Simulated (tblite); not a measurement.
# CH8NSi2: frequency calculation

CH8NSi2, multiplicity 2, SMILES [CH2]N([SiH3])[SiH3], computed with GFN2-xTB harmonic vibrations, gas phase (tblite 0.8.0).

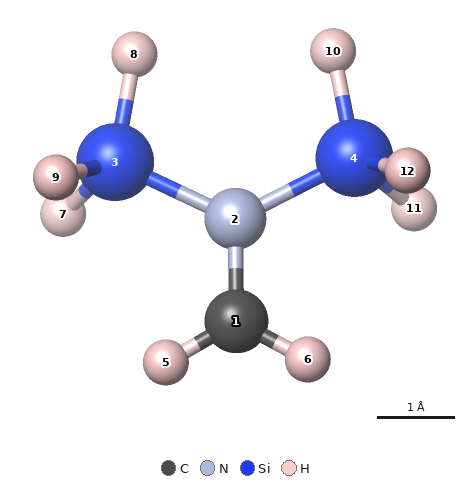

*The input geometry (ball-and-stick view, seen at a tilt; atoms are numbered from 1 in the order of the input).*

Bond lengths as drawn: C–H 1.07 Å, C–N 1.37 Å, H–Si 1.46 to 1.47 Å and N–Si 1.75 Å.

The input
```
{"job": {"kind": "ir", "xc": "GFN2-xTB", "basis": "xTB"}, "charge": 0, "multiplicity": 2}
C     -0.248853     1.375575     0.168417
N     -0.026193     0.025214     0.165506
Si     1.601962    -0.503230     0.533241
Si    -1.397269    -0.994888    -0.215093
H      0.554281     2.047300     0.392391
H     -1.231931     1.753045    -0.024825
H      2.513277     0.086209    -0.454569
H      1.579420    -1.957614     0.467770
H      1.954117    -0.004041     1.867927
H     -0.910962    -2.365850    -0.155385
H     -1.887573    -0.628317    -1.548881
H     -2.453082    -0.737726     0.771615
```

The first line tells a small driver script what to run in tblite; the rest is the geometry in Å.

Launched with:
```bash
OMP_NUM_THREADS=1 python <driver script> task.json out
```

Output
```
mode    cm-1     km/mol
  1      60.6      1.67
  2     117.0      0.00
  3     225.9     24.24
  4     237.5      0.47
  5     270.0      2.82
  6     270.6      3.86
  7     308.2      0.51
  8     538.3      4.99
  9     552.2     77.04
 10     554.2      5.05
 11     554.9     19.31
 12     646.4    122.24
 13     718.7      0.37
 14     733.2    394.40
 15     765.0    151.22
 16     797.6    278.85
 17     802.2    775.71
 18     823.8     72.09
 19     895.8    107.12
 20    1140.1    143.72
 21    1290.8     12.03
 22    1424.0      0.69
 23    2194.1      1.38
 24    2200.1    797.55
 25    2215.4    400.78
 26    2224.3     44.67
 27    2306.4     24.91
 28    2325.8    499.01
 29    3136.2     20.38
 30    3171.2     47.36
ZPE 200.378  H(298)-E 224.425  G(298)-E 118.714 kJ/mol  S 354.56 J/(mol K)
```

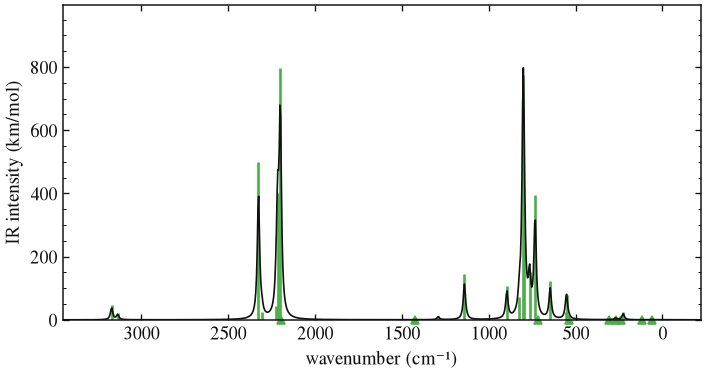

*Harmonic infrared spectrum, unscaled: sticks (degenerate modes added up, dark ones marked on the axis) with a Lorentzian envelope of 16 cm⁻¹ full width, scaled to the tallest stick.*

30 modes from 61 to 3171 cm⁻¹, none imaginary. The strongest line is at 2200 cm⁻¹ (798 km/mol).

Summary

| quantity | value |
| --- | --- |
| outcome | converged |
| total energy | −342.2126 eV |
| zero-point energy | 47.8910 kcal/mol |
| hardware | 1 CPU thread, shared host |
| peak memory | 0.77 GiB |

The GFN2-xTB harmonic vibrations run behind this (12 atoms in its input) took 0.24 s of wall time on one thread of Arm Neoverse V2. The machine was shared, so the time is rough.
